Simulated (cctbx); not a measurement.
# What bonding does to the structure factors of ZnGeAs₂

ZnGeAs₂ (space group I4̄2d, No. 122); a = 5.765 Å and c = 11.358 Å. Static structure factors of the conventional cell, from a PBE density from GPAW (a 450 eV cutoff and 4 × 4 × 4 k-points), are set against those of free spherical atoms at the same places. The cell and the atoms were relaxed with PBE first.

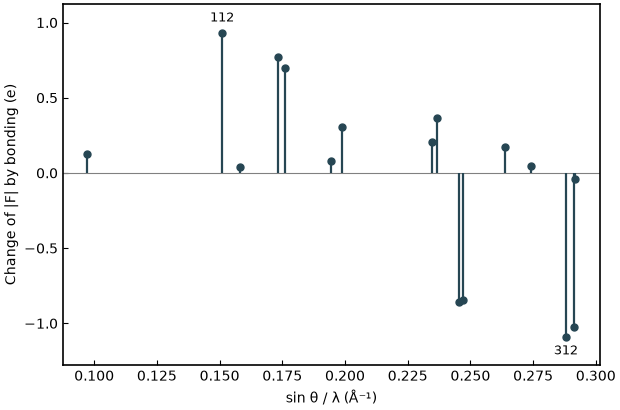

Among the reflections shown the largest change is on 312: |F| goes from 253.59 to 252.50 e, a change of −0.4 %.

```
reflection  d (Å)  free atoms (e)  crystal (e)  change (e)
       101  5.141            4.68         4.81       0.126
       112  3.312          311.54       312.47       0.932
       103  3.165            3.81         3.85       0.037
       200  2.883           11.39        12.17       0.774
       004  2.840           11.33        12.02       0.696
       202  2.571            0.00         0.08       0.080
       211  2.514            3.72         4.03       0.305
       213  2.131            4.01         4.21       0.204
```

Unless a measurement is named, the values are calculated.

Measured cost of this study's runs, whether or not they are used above (ZnGeAs2), on shared hosts:

| program | run | level | atoms | k-mesh | cutoff | hardware | wall time |
| --- | --- | --- | --- | --- | --- | --- | --- |
| GPAW | SCF and density | PBE | 8 | 4×4×4 | 450 eV | 4 MPI ranks of Arm Neoverse V1 | 23 s |
| cctbx | structure factors | – | – | – | – | 1 thread of Arm Neoverse V1 | 0.33 s |

Each time is that of one step. Some steps read the files of earlier runs, which need not all be listed here.
